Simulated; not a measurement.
## Molecular dynamics of AlNH6Cl2O (part 1 of 3)

The run: molecular dynamics of AlNH6Cl2O. Method and program: RKS PBE/6-31G*.

It belongs to a series of runs on one base structure; here: dynamics from the highest image of the converged band. Figures and captions count atoms from 1; the log counts them from 0 in places.

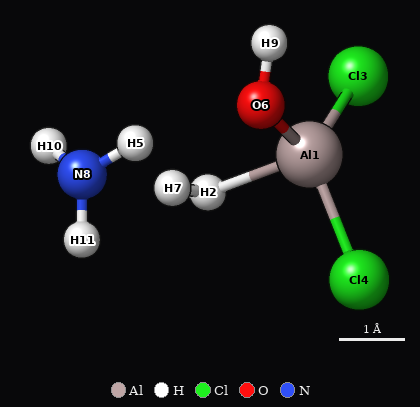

Fig. 1: The starting structure (ball-and-stick view, seen at a tilt; atoms are numbered from 1 in the order of the input). Sticks mark near contacts.

### The input
```yaml
crystal:
  periodic: [false, false, false]
  atoms:
    - { symbol: Al, position_ang: [-0.966832, -1.127471, -0.625666] }
    - { symbol: H, position_ang: [0.358435, 0.108853, -1.40327] }
    - { symbol: Cl, position_ang: [-0.179588, -2.832029, -1.609175] }
    - { symbol: Cl, position_ang: [-2.643619, -0.134964, -1.436393] }
    - { symbol: H, position_ang: [0.469279, 0.760212, 1.242506] }
    - { symbol: O, position_ang: [-0.660874, -0.924463, 1.072402] }
    - { symbol: H, position_ang: [0.526338, 0.532041, -0.743243] }
    - { symbol: "N", position_ang: [0.993744, 1.569711, 0.903325] }
    - { symbol: H, position_ang: [-0.308043, -1.701291, 1.544437] }
    - { symbol: H, position_ang: [1.941997, 1.423386, 0.576872] }
    - { symbol: H, position_ang: [0.469061, 2.325818, 0.478206] }
basis:
  gaussian: { orbitals: "6-31G*" }
hamiltonian:
  xc: pbe
md:
  timestep: 0.5
  n_steps: 200
  ensemble: nve
  temperature: 300.0
  initial_velocities: maxwell_boltzmann
  seed: 7316
```

Machine: 2 threads of Intel Xeon (Granite Rapids), 16 GiB of memory available, shared host.

Command:
```bash
dft run input.yaml --threads 2 --pin off --max-ram 3072MiB --backend cpu --events-out ev --progress --plain --runs-dir out
```

### Output
```
Engine: dft, x86_64-unknown-linux-gnu
Functional definition: PBE
  parameter kappa = 0.804
  parameter beta = 0.06672455060314922
  exchange = pbe_x(kappa = kappa, mu = beta*pi^2/3)
  correlation = pbe_c(beta = beta)
1253 factors; their error is unknown
mean field evaluation 1: about -35249.2873 eV, gradient 8.1e1 eV
mean field evaluation 2: about -35163.4907 eV, gradient 1.9e2 eV
mean field evaluation 4: about -35261.1454 eV, gradient 1.3e1 eV
mean field evaluation 8: about -35261.5442 eV, gradient 1.1e-1 eV
mean field evaluation 16: about -35261.5054 eV, gradient 8.6e-4 eV
mean field -35261.50535960 eV, -1295.8364208585 hartree, gradient 7.6e-5 eV, S^2 0.000000; 0 other end points of the search recorded, 0 dependent functions left out
the calculation of the forces begins
reference -35261.50540385 eV, -1295.8364224845 hartree; 34, 34 occupied and 65, 65 virtual orbitals, 1253 factors
md step     0: t =     0.00 fs  T =   300.0 K  F+E_penalty+E_count = -35261.50535960 eV  E_kin = 0.349002 eV  conserved = -35261.15635760 eV  (27 SCF iters)
these checks for a lower state are left out or cut short: starts, cluster_reference, orbital_swaps, neighbouring_geometries, increment
1253 factors; their error is unknown
mean field -35261.49625973 eV, -1295.8360864446 hartree, gradient 1.6e-5 eV, S^2 0.000000; 0 other end points of the search recorded, 0 dependent functions left out
the calculation of the forces begins
reference -35261.49630397 eV, -1295.8360880701 hartree; 34, 34 occupied and 65, 65 virtual orbitals, 1253 factors
md step     1: t =     0.50 fs  T =   292.5 K  F+E_penalty+E_count = -35261.49625973 eV  E_kin = 0.340234 eV  conserved = -35261.15602544 eV  (30 SCF iters)
[... from here on the SCF iterations and repeated set-up lines of each step are left out, up to the last step ...]
md step     2: t =     1.00 fs  T =   272.9 K  F+E_penalty+E_count = -35261.47284204 eV  E_kin = 0.317489 eV  conserved = -35261.15535349 eV  (30 SCF iters)
md step     3: t =     1.50 fs  T =   249.9 K  F+E_penalty+E_count = -35261.44537312 eV  E_kin = 0.290725 eV  conserved = -35261.15464793 eV  (30 SCF iters)
md step     4: t =     2.00 fs  T =   232.6 K  F+E_penalty+E_count = -35261.42479520 eV  E_kin = 0.270607 eV  conserved = -35261.15418850 eV  (30 SCF iters)
md step     5: t =     2.50 fs  T =   227.1 K  F+E_penalty+E_count = -35261.41830488 eV  E_kin = 0.264172 eV  conserved = -35261.15413271 eV  (30 SCF iters)
md step     6: t =     3.00 fs  T =   234.1 K  F+E_penalty+E_count = -35261.42683071 eV  E_kin = 0.272362 eV  conserved = -35261.15446882 eV  (30 SCF iters)
md step     7: t =     3.50 fs  T =   249.4 K  F+E_penalty+E_count = -35261.44515012 eV  E_kin = 0.290103 eV  conserved = -35261.15504700 eV  (30 SCF iters)
md step     8: t =     4.00 fs  T =   265.2 K  F+E_penalty+E_count = -35261.46421038 eV  E_kin = 0.308554 eV  conserved = -35261.15565660 eV  (30 SCF iters)
md step     9: t =     4.50 fs  T =   273.7 K  F+E_penalty+E_count = -35261.47450958 eV  E_kin = 0.318426 eV  conserved = -35261.15608319 eV  (29 SCF iters)
md step    10: t =     5.00 fs  T =   269.4 K  F+E_penalty+E_count = -35261.46958645 eV  E_kin = 0.313450 eV  conserved = -35261.15613616 eV  (29 SCF iters)
md step    11: t =     5.50 fs  T =   252.1 K  F+E_penalty+E_count = -35261.44901275 eV  E_kin = 0.293303 eV  conserved = -35261.15570959 eV  (29 SCF iters)
md step    12: t =     6.00 fs  T =   227.7 K  F+E_penalty+E_count = -35261.41983942 eV  E_kin = 0.264934 eV  conserved = -35261.15490586 eV  (29 SCF iters)
md step    13: t =     6.50 fs  T =   206.8 K  F+E_penalty+E_count = -35261.39469774 eV  E_kin = 0.240582 eV  conserved = -35261.15411586 eV  (30 SCF iters)
md step    14: t =     7.00 fs  T =   199.3 K  F+E_penalty+E_count = -35261.38568807 eV  E_kin = 0.231843 eV  conserved = -35261.15384519 eV  (29 SCF iters)
md step    15: t =     7.50 fs  T =   208.5 K  F+E_penalty+E_count = -35261.39686525 eV  E_kin = 0.242553 eV  conserved = -35261.15431249 eV  (30 SCF iters)
md step    16: t =     8.00 fs  T =   228.5 K  F+E_penalty+E_count = -35261.42109808 eV  E_kin = 0.265870 eV  conserved = -35261.15522761 eV  (29 SCF iters)
md step    17: t =     8.50 fs  T =   247.9 K  F+E_penalty+E_count = -35261.44437172 eV  E_kin = 0.288341 eV  conserved = -35261.15603107 eV  (29 SCF iters)
md step    18: t =     9.00 fs  T =   256.0 K  F+E_penalty+E_count = -35261.45416012 eV  E_kin = 0.297848 eV  conserved = -35261.15631234 eV  (29 SCF iters)
md step    19: t =     9.50 fs  T =   249.1 K  F+E_penalty+E_count = -35261.44580694 eV  E_kin = 0.289804 eV  conserved = -35261.15600287 eV  (29 SCF iters)
md step    20: t =    10.00 fs  T =   230.8 K  F+E_penalty+E_count = -35261.42381176 eV  E_kin = 0.268500 eV  conserved = -35261.15531201 eV  (29 SCF iters)
md step    21: t =    10.50 fs  T =   209.9 K  F+E_penalty+E_count = -35261.39873461 eV  E_kin = 0.244161 eV  conserved = -35261.15457362 eV  (31 SCF iters)
md step    22: t =    11.00 fs  T =   195.9 K  F+E_penalty+E_count = -35261.38201128 eV  E_kin = 0.227910 eV  conserved = -35261.15410095 eV  (31 SCF iters)
md step    23: t =    11.50 fs  T =   195.1 K  F+E_penalty+E_count = -35261.38103334 eV  E_kin = 0.226969 eV  conserved = -35261.15406477 eV  (31 SCF iters)
md step    24: t =    12.00 fs  T =   208.0 K  F+E_penalty+E_count = -35261.39642537 eV  E_kin = 0.241986 eV  conserved = -35261.15443910 eV  (31 SCF iters)
md step    25: t =    12.50 fs  T =   229.8 K  F+E_penalty+E_count = -35261.42236884 eV  E_kin = 0.267321 eV  conserved = -35261.15504768 eV  (31 SCF iters)
md step    26: t =    13.00 fs  T =   252.4 K  F+E_penalty+E_count = -35261.44932266 eV  E_kin = 0.293663 eV  conserved = -35261.15566012 eV  (29 SCF iters)
md step    27: t =    13.50 fs  T =   267.9 K  F+E_penalty+E_count = -35261.46770344 eV  E_kin = 0.311645 eV  conserved = -35261.15605891 eV  (30 SCF iters)
md step    28: t =    14.00 fs  T =   271.1 K  F+E_penalty+E_count = -35261.47142650 eV  E_kin = 0.315361 eV  conserved = -35261.15606540 eV  (29 SCF iters)
md step    29: t =    14.50 fs  T =   262.3 K  F+E_penalty+E_count = -35261.46071334 eV  E_kin = 0.305118 eV  conserved = -35261.15559570 eV  (30 SCF iters)
md step    30: t =    15.00 fs  T =   247.9 K  F+E_penalty+E_count = -35261.44318852 eV  E_kin = 0.288410 eV  conserved = -35261.15477830 eV  (32 SCF iters)
md step    31: t =    15.50 fs  T =   238.6 K  F+E_penalty+E_count = -35261.43158926 eV  E_kin = 0.277569 eV  conserved = -35261.15401988 eV  (30 SCF iters)
md step    32: t =    16.00 fs  T =   243.8 K  F+E_penalty+E_count = -35261.43745662 eV  E_kin = 0.283643 eV  conserved = -35261.15381332 eV  (30 SCF iters)
md step    33: t =    16.50 fs  T =   266.1 K  F+E_penalty+E_count = -35261.46385321 eV  E_kin = 0.309515 eV  conserved = -35261.15433860 eV  (31 SCF iters)
md step    34: t =    17.00 fs  T =   298.7 K  F+E_penalty+E_count = -35261.50281116 eV  E_kin = 0.347541 eV  conserved = -35261.15527029 eV  (30 SCF iters)
md step    35: t =    17.50 fs  T =   330.2 K  F+E_penalty+E_count = -35261.54015800 eV  E_kin = 0.384118 eV  conserved = -35261.15603989 eV  (30 SCF iters)
md step    36: t =    18.00 fs  T =   350.5 K  F+E_penalty+E_count = -35261.56400083 eV  E_kin = 0.407746 eV  conserved = -35261.15625494 eV  (30 SCF iters)
md step    37: t =    18.50 fs  T =   356.7 K  F+E_penalty+E_count = -35261.57079617 eV  E_kin = 0.414913 eV  conserved = -35261.15588285 eV  (30 SCF iters)
md step    38: t =    19.00 fs  T =   353.2 K  F+E_penalty+E_count = -35261.56605597 eV  E_kin = 0.410879 eV  conserved = -35261.15517683 eV  (28 SCF iters)
md step    39: t =    19.50 fs  T =   349.1 K  F+E_penalty+E_count = -35261.56058711 eV  E_kin = 0.406083 eV  conserved = -35261.15450384 eV  (29 SCF iters)
md step    40: t =    20.00 fs  T =   353.0 K  F+E_penalty+E_count = -35261.56486256 eV  E_kin = 0.410693 eV  conserved = -35261.15417000 eV  (29 SCF iters)
md step    41: t =    20.50 fs  T =   369.6 K  F+E_penalty+E_count = -35261.58427008 eV  E_kin = 0.429978 eV  conserved = -35261.15429160 eV  (30 SCF iters)
md step    42: t =    21.00 fs  T =   397.5 K  F+E_penalty+E_count = -35261.61723791 eV  E_kin = 0.462466 eV  conserved = -35261.15477210 eV  (30 SCF iters)
md step    43: t =    21.50 fs  T =   430.8 K  F+E_penalty+E_count = -35261.65659449 eV  E_kin = 0.501198 eV  conserved = -35261.15539693 eV  (30 SCF iters)
md step    44: t =    22.00 fs  T =   461.5 K  F+E_penalty+E_count = -35261.69280626 eV  E_kin = 0.536851 eV  conserved = -35261.15595546 eV  (31 SCF iters)
md step    45: t =    22.50 fs  T =   482.2 K  F+E_penalty+E_count = -35261.71728483 eV  E_kin = 0.560983 eV  conserved = -35261.15630160 eV  (31 SCF iters)
md step    46: t =    23.00 fs  T =   488.6 K  F+E_penalty+E_count = -35261.72475942 eV  E_kin = 0.568403 eV  conserved = -35261.15635675 eV  (30 SCF iters)
md step    47: t =    23.50 fs  T =   480.0 K  F+E_penalty+E_count = -35261.71455118 eV  E_kin = 0.558440 eV  conserved = -35261.15611098 eV  (31 SCF iters)
md step    48: t =    24.00 fs  T =   459.9 K  F+E_penalty+E_count = -35261.69067140 eV  E_kin = 0.535019 eV  conserved = -35261.15565207 eV  (30 SCF iters)
md step    49: t =    24.50 fs  T =   434.3 K  F+E_penalty+E_count = -35261.66036377 eV  E_kin = 0.505183 eV  conserved = -35261.15518061 eV  (30 SCF iters)
md step    50: t =    25.00 fs  T =   409.2 K  F+E_penalty+E_count = -35261.63099619 eV  E_kin = 0.476059 eV  conserved = -35261.15493700 eV  (30 SCF iters)
md step    51: t =    25.50 fs  T =   388.0 K  F+E_penalty+E_count = -35261.60645064 eV  E_kin = 0.451400 eV  conserved = -35261.15505064 eV  (30 SCF iters)
md step    52: t =    26.00 fs  T =   369.4 K  F+E_penalty+E_count = -35261.58521193 eV  E_kin = 0.429777 eV  conserved = -35261.15543454 eV  (31 SCF iters)
md step    53: t =    26.50 fs  T =   348.8 K  F+E_penalty+E_count = -35261.56163018 eV  E_kin = 0.405787 eV  conserved = -35261.15584342 eV  (30 SCF iters)
md step    54: t =    27.00 fs  T =   321.1 K  F+E_penalty+E_count = -35261.52954903 eV  E_kin = 0.373510 eV  conserved = -35261.15603854 eV  (29 SCF iters)
md step    55: t =    27.50 fs  T =   283.7 K  F+E_penalty+E_count = -35261.48594652 eV  E_kin = 0.330038 eV  conserved = -35261.15590856 eV  (30 SCF iters)
md step    56: t =    28.00 fs  T =   238.3 K  F+E_penalty+E_count = -35261.43275249 eV  E_kin = 0.277267 eV  conserved = -35261.15548506 eV  (30 SCF iters)
md step    57: t =    28.50 fs  T =   190.5 K  F+E_penalty+E_count = -35261.37648835 eV  E_kin = 0.221595 eV  conserved = -35261.15489380 eV  (29 SCF iters)
md step    58: t =    29.00 fs  T =   147.9 K  F+E_penalty+E_count = -35261.32634318 eV  E_kin = 0.172036 eV  conserved = -35261.15430747 eV  (30 SCF iters)
md step    59: t =    29.50 fs  T =   118.3 K  F+E_penalty+E_count = -35261.29147343 eV  E_kin = 0.137578 eV  conserved = -35261.15389543 eV  (31 SCF iters)
md step    60: t =    30.00 fs  T =   107.1 K  F+E_penalty+E_count = -35261.27833483 eV  E_kin = 0.124562 eV  conserved = -35261.15377270 eV  (31 SCF iters)
md step    61: t =    30.50 fs  T =   116.0 K  F+E_penalty+E_count = -35261.28886626 eV  E_kin = 0.134905 eV  conserved = -35261.15396082 eV  (31 SCF iters)
md step    62: t =    31.00 fs  T =   142.5 K  F+E_penalty+E_count = -35261.32013406 eV  E_kin = 0.165747 eV  conserved = -35261.15438662 eV  (31 SCF iters)
md step    63: t =    31.50 fs  T =   181.0 K  F+E_penalty+E_count = -35261.36545951 eV  E_kin = 0.210537 eV  conserved = -35261.15492203 eV  (31 SCF iters)
md step    64: t =    32.00 fs  T =   224.4 K  F+E_penalty+E_count = -35261.41643198 eV  E_kin = 0.260997 eV  conserved = -35261.15543519 eV  (31 SCF iters)
md step    65: t =    32.50 fs  T =   265.8 K  F+E_penalty+E_count = -35261.46502385 eV  E_kin = 0.309204 eV  conserved = -35261.15581994 eV  (30 SCF iters)
md step    66: t =    33.00 fs  T =   300.3 K  F+E_penalty+E_count = -35261.50531540 eV  E_kin = 0.349316 eV  conserved = -35261.15599929 eV  (30 SCF iters)
md step    67: t =    33.50 fs  T =   325.6 K  F+E_penalty+E_count = -35261.53470252 eV  E_kin = 0.378772 eV  conserved = -35261.15593019 eV  (30 SCF iters)
md step    68: t =    34.00 fs  T =   342.8 K  F+E_penalty+E_count = -35261.55446692 eV  E_kin = 0.398832 eV  conserved = -35261.15563528 eV  (30 SCF iters)
md step    69: t =    34.50 fs  T =   355.9 K  F+E_penalty+E_count = -35261.56925440 eV  E_kin = 0.414009 eV  conserved = -35261.15524543 eV  (30 SCF iters)
md step    70: t =    35.00 fs  T =   369.6 K  F+E_penalty+E_count = -35261.58494034 eV  E_kin = 0.429957 eV  conserved = -35261.15498329 eV  (30 SCF iters)
md step    71: t =    35.50 fs  T =   387.0 K  F+E_penalty+E_count = -35261.60526459 eV  E_kin = 0.450226 eV  conserved = -35261.15503858 eV  (30 SCF iters)
md step    72: t =    36.00 fs  T =   407.2 K  F+E_penalty+E_count = -35261.62908660 eV  E_kin = 0.473669 eV  conserved = -35261.15541737 eV  (29 SCF iters)
md step    73: t =    36.50 fs  T =   425.0 K  F+E_penalty+E_count = -35261.65036871 eV  E_kin = 0.494447 eV  conserved = -35261.15592221 eV  (29 SCF iters)
md step    74: t =    37.00 fs  T =   434.0 K  F+E_penalty+E_count = -35261.66113975 eV  E_kin = 0.504852 eV  conserved = -35261.15628759 eV  (30 SCF iters)
md step    75: t =    37.50 fs  T =   429.1 K  F+E_penalty+E_count = -35261.65550807 eV  E_kin = 0.499176 eV  conserved = -35261.15633245 eV  (29 SCF iters)
md step    76: t =    38.00 fs  T =   409.6 K  F+E_penalty+E_count = -35261.63248087 eV  E_kin = 0.476461 eV  conserved = -35261.15602003 eV  (29 SCF iters)
md step    77: t =    38.50 fs  T =   379.2 K  F+E_penalty+E_count = -35261.59659142 eV  E_kin = 0.441147 eV  conserved = -35261.15544457 eV  (28 SCF iters)
md step    78: t =    39.00 fs  T =   345.2 K  F+E_penalty+E_count = -35261.55643355 eV  E_kin = 0.401630 eV  conserved = -35261.15480338 eV  (29 SCF iters)
md step    79: t =    39.50 fs  T =   315.7 K  F+E_penalty+E_count = -35261.52160239 eV  E_kin = 0.367264 eV  conserved = -35261.15433820 eV  (30 SCF iters)
md step    80: t =    40.00 fs  T =   296.4 K  F+E_penalty+E_count = -35261.49899171 eV  E_kin = 0.344757 eV  conserved = -35261.15423495 eV  (30 SCF iters)
md step    81: t =    40.50 fs  T =   288.4 K  F+E_penalty+E_count = -35261.48999137 eV  E_kin = 0.335468 eV  conserved = -35261.15452353 eV  (29 SCF iters)
md step    82: t =    41.00 fs  T =   288.0 K  F+E_penalty+E_count = -35261.49004887 eV  E_kin = 0.334986 eV  conserved = -35261.15506239 eV  (31 SCF iters)
md step    83: t =    41.50 fs  T =   288.1 K  F+E_penalty+E_count = -35261.49082876 eV  E_kin = 0.335212 eV  conserved = -35261.15561718 eV  (30 SCF iters)
md step    84: t =    42.00 fs  T =   281.8 K  F+E_penalty+E_count = -35261.48384291 eV  E_kin = 0.327887 eV  conserved = -35261.15595600 eV  (30 SCF iters)
md step    85: t =    42.50 fs  T =   264.9 K  F+E_penalty+E_count = -35261.46409795 eV  E_kin = 0.308187 eV  conserved = -35261.15591047 eV  (30 SCF iters)
md step    86: t =    43.00 fs  T =   238.3 K  F+E_penalty+E_count = -35261.43268448 eV  E_kin = 0.277245 eV  conserved = -35261.15543929 eV  (31 SCF iters)
md step    87: t =    43.50 fs  T =   208.5 K  F+E_penalty+E_count = -35261.39723568 eV  E_kin = 0.242521 eV  conserved = -35261.15471435 eV  (31 SCF iters)
md step    88: t =    44.00 fs  T =   184.8 K  F+E_penalty+E_count = -35261.36906473 eV  E_kin = 0.214941 eV  conserved = -35261.15412348 eV  (29 SCF iters)
md step    89: t =    44.50 fs  T =   174.6 K  F+E_penalty+E_count = -35261.35721307 eV  E_kin = 0.203161 eV  conserved = -35261.15405244 eV  (29 SCF iters)
```

The PBE/6-31G* dynamics run behind this (11 atoms in its input) took 4 min (wall time) on 2 threads of Intel Xeon 6975P-C (Granite Rapids). The machine was shared with other jobs. The program was a development build.
